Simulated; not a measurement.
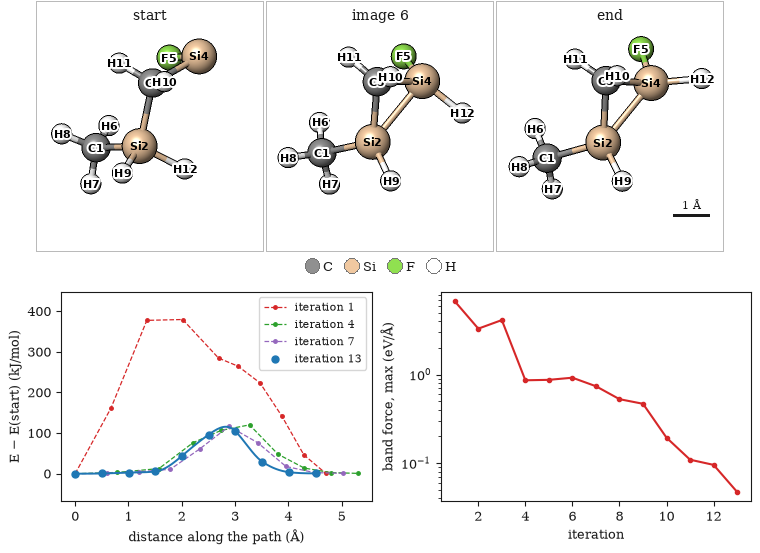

A nudged-elastic-band calculation for C$_{2}$H$_{7}$FSi$_{2}$. Images are numbered from 0 (start) to 9 (end). The plot follows the band through its iterations. A ball-and-stick model, seen from a free direction.

Computed with RKS PBE0/def2-SVP. Run with 8 movable images; no climbing image; force threshold 0.05 eV/Å; iteration limit 60; starting path through a guess of the saddle point.

### How did the profile develop, and is the result final?

The run is converged, with reservations. The band converged in 13 iterations. The largest component of the band force went from 6.7 to 0.047 eV/Å. No image climbed, so unless symmetry puts the highest image on the saddle point, the true maximum along this path can be higher. The first iteration put the highest image at 379.7 kJ/mol. The highest point, image 6, lies 104.4 kJ/mol above the start and 103.6 kJ/mol above the end; the end is at +0.9 kJ/mol relative to the start.

Cost: 4.5 min on 2 threads of Intel(R) Xeon(R) Platinum 8488C (Sapphire Rapids), on a shared host, peak memory 0.28 GiB.
